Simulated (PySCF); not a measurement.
## Electronic structure of SH (charge −1) in real space

```xyz
2

H     0.0000    0.0000   -1.3126
S     0.0000    0.0000    0.0414
```

Theory: PBE0/aug-cc-pVDZ(-PP), non-relativistic Hamiltonian with scalar-relativistic core potentials where named, at a bond length of 1.354 Å in PySCF 2.14.0.

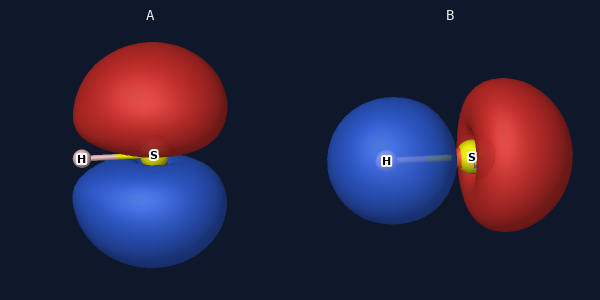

Figure 1. Two frontier orbitals, each drawn at the value that holds 80 % of its norm (red and blue are the two phases), in no order; of a degenerate pair one member is drawn.

### Label each orbital by symmetry, say whether it is occupied, and order them by energy.

Orbital B: σ, occupied, −3.75 eV; mainly on S (65 %).
Orbital A: π, occupied, −0.04 eV; mainly on S (100 %).

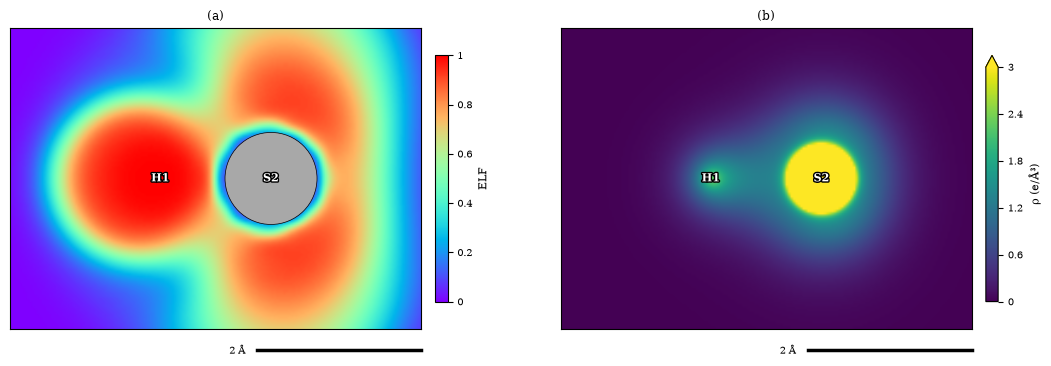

Figure 2. (a) ELF; (b) total electron density on a plane that holds the molecular axis. Grey discs cover the atomic cores in the ELF map.

### Read the bonding off the picture.

- The section cuts through H and S sites.
- S–H (1.35 Å): the density is about 1.3 e/Å³ at the midpoint; the ELF climbs to about 1 towards the hydrogen, as it does in any bond to H.
- The ELF also peaks beside S2, away from the bonds: lone-pair regions.

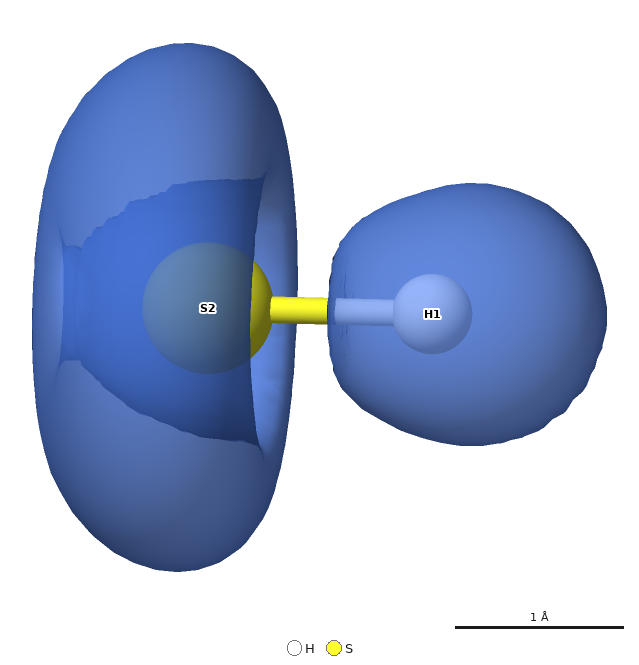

Figure 3. Isosurface of the electron localisation function at 0.8 (blue), seen from one side. Only the valence region is drawn (cores and ρ < 0.01 e/Å³ removed).

### Identify the bonds, lone pairs and shells in this picture.

The ELF exceeds this value in one region around a hydrogen nucleus and one ring or bowl of non-bonding electrons around S.
